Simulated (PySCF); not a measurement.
**Run report: C$_{5}$H$_{7}$F, excited-state calculation**

C$_{5}$H$_{7}$F, SMILES CC#CCCF, computed with TDA PBE0/IGLO-II, vertical, gas phase, core orbitals frozen in the response (PySCF 2.14.0).

The geometry comes from this level: GFN2-xTB. It belongs to a series of runs on one base structure; here: PBE0/IGLO-II; 3 states, TDA.

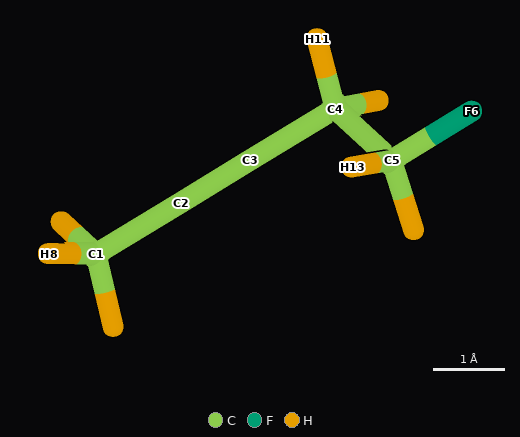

*The input geometry (stick view, seen at a tilt; atoms are numbered from 1 in the order of the input).*

Bond lengths as drawn: C–C 1.20 to 1.53 Å, C–F 1.37 Å and C–H 1.09 Å.

**Key numbers**

| quantity | value |
| --- | --- |
| outcome | converged |
| total energy | −294.266714 hartree |
| HOMO | −7.42 eV |
| LUMO | 1.23 eV |
| dipole moment | 2.13 D |
| mean polarisability | 55.71 a.u. |
| lowest singlet excitation | 6.72 eV |
| hardware | 1 CPU thread, shared host |
| wall time | 32 s |
| peak memory | 0.75 GiB |

Settings chosen away from the usual ones: PBE0/IGLO-II; 3 states, TDA.

**Input**
```
{"job": {"kind": "uv", "xc": "PBE0", "basis": "IGLO-II", "nstates": 3, "ntriplets": 5, "tda": true}, "charge": 0, "multiplicity": 1}
C      2.737931    -0.214237     0.035335
C      1.327146     0.019444     0.254796
C      0.161121     0.217693     0.446190
C     -1.253258     0.452033     0.666083
C     -2.080331    -0.194902    -0.441729
F     -3.418637     0.032118    -0.225278
H      3.309794     0.132835     0.895687
H      3.072334     0.323372    -0.851774
H      2.922081    -1.279135    -0.105821
H     -1.551903     0.032729     1.631168
H     -1.451019     1.527669     0.683000
H     -1.940452    -1.280702    -0.463062
H     -1.839195     0.231570    -1.420915
```

The first line tells a small driver script what to run in PySCF; the rest is the geometry in Å.

Launched with:
```bash
OMP_NUM_THREADS=1 python <driver script> task.json out
```

**Log**
```
coarse grid: 10856 points
cycle   1  E = -294.2130795446  dE =  6.677e-01  |g| = 5.440e-01  |ddm| = 2.835e+00
cycle   2  E = -294.1950897926  dE =  1.799e-02  |g| = 6.799e-01  |ddm| = 8.946e-01
cycle   3  E = -294.2673901327  dE = -7.230e-02  |g| = 9.241e-02  |ddm| = 5.162e-01
cycle   4  E = -294.2685288363  dE = -1.139e-03  |g| = 4.465e-02  |ddm| = 8.257e-02
cycle   5  E = -294.2688968550  dE = -3.680e-04  |g| = 2.136e-02  |ddm| = 3.630e-02
cycle   6  E = -294.2690023710  dE = -1.055e-04  |g| = 3.258e-03  |ddm| = 1.352e-02
cycle   7  E = -294.2690048487  dE = -2.478e-06  |g| = 5.240e-04  |ddm| = 2.557e-03
final grid: 105248 points
cycle   8  E = -294.2667031814  dE = -6.370e-05  |g| = 6.783e-03  |ddm| = 1.887e-02
cycle   9  E = -294.2667007316  dE =  2.450e-06  |g| = 7.948e-03  |ddm| = 8.653e-03
cycle  10  E = -294.2667133763  dE = -1.264e-05  |g| = 1.165e-03  |ddm| = 4.854e-03
cycle  11  E = -294.2667135672  dE = -1.909e-07  |g| = 3.023e-04  |ddm| = 9.237e-04
cycle  12  E = -294.2667135752  dE = -8.041e-09  |g| = 2.076e-04  |ddm| = 2.535e-04
cycle  13  E = -294.2667135855  dE = -1.020e-08  |g| = 2.818e-05  |ddm| = 1.289e-04
cycle  14  E = -294.2667135856  dE = -1.608e-10  |g| = 7.431e-06  |ddm| = 2.187e-05
```

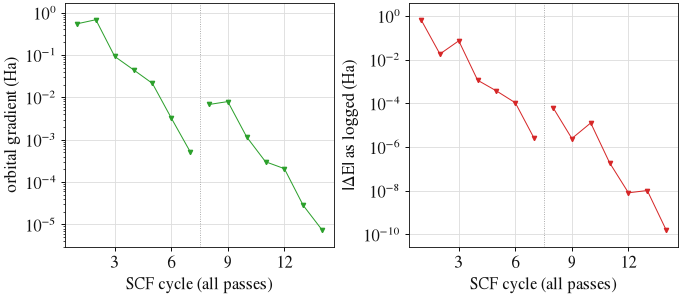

*Convergence of the self-consistent field: orbital gradient and size of the energy change against the SCF cycle. The dotted line marks the change from a coarse to the final integration grid.*

The first 7 cycles use a coarse grid, the final grid takes over at cycle 8, and the field converges after 14 cycles in all.

```
converged SCF energy = -294.2667135856

Static polarisability (au): isotropic 55.713, principal 41.389 44.195 81.556

Singlet excitations
state   eV       nm        f      main configurations
  1   6.7169    184.6   0.00026   H->L 0.59, H-1->L+1 0.18, H->L+2 0.15
  2   7.0015    177.1   0.01167   H->L+1 0.45, H-1->L 0.43
  3   7.0463    176.0   0.00388   H-1->L+1 0.78, H->L 0.15

Triplet excitations (Tamm-Dancoff, eV): 5.5012 6.0165 6.0341 6.7605 7.3742
```

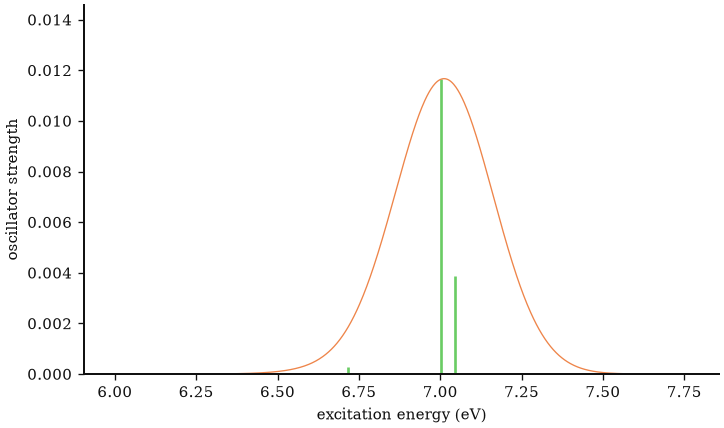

*Computed excitations as sticks (degenerate states added up, dark ones marked on the axis), with a Gaussian envelope of 0.35 eV full width at half maximum, scaled to the tallest.*

Of the 3 states the lowest lies at 6.72 eV (f = 0.000); the strongest line is at 7.00 eV, or 177 nm (f = 0.012).

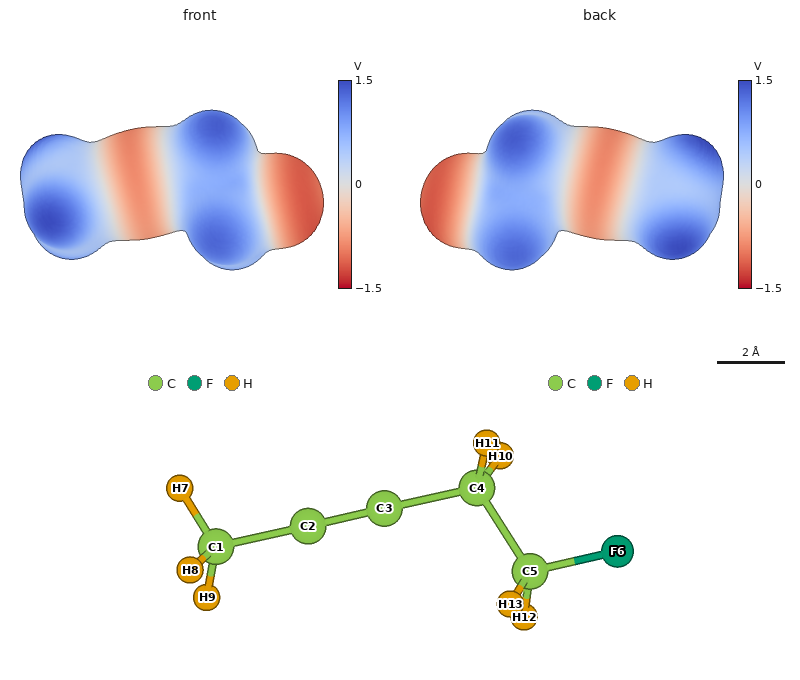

*The electrostatic potential painted on the density surface at 0.004 e/bohr³, seen face on and from behind; the colour scale runs from red (negative) to blue (positive). The bare structure is drawn below in the same view.*

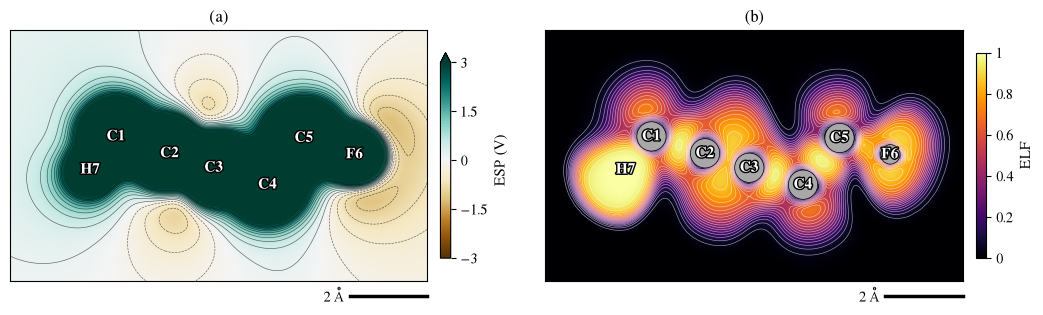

*(a) molecular electrostatic potential; (b) ELF on the plane of atoms C4, C5 and F6. Grey discs, where drawn, cover atomic cores.*

The section cuts through C, F and H sites. C–C (1.20 Å): the ELF peaks at about 0.85 between the atoms (a double or triple bond).

Hardware used: one thread of Arm Neoverse N1. The machine was shared with other jobs.
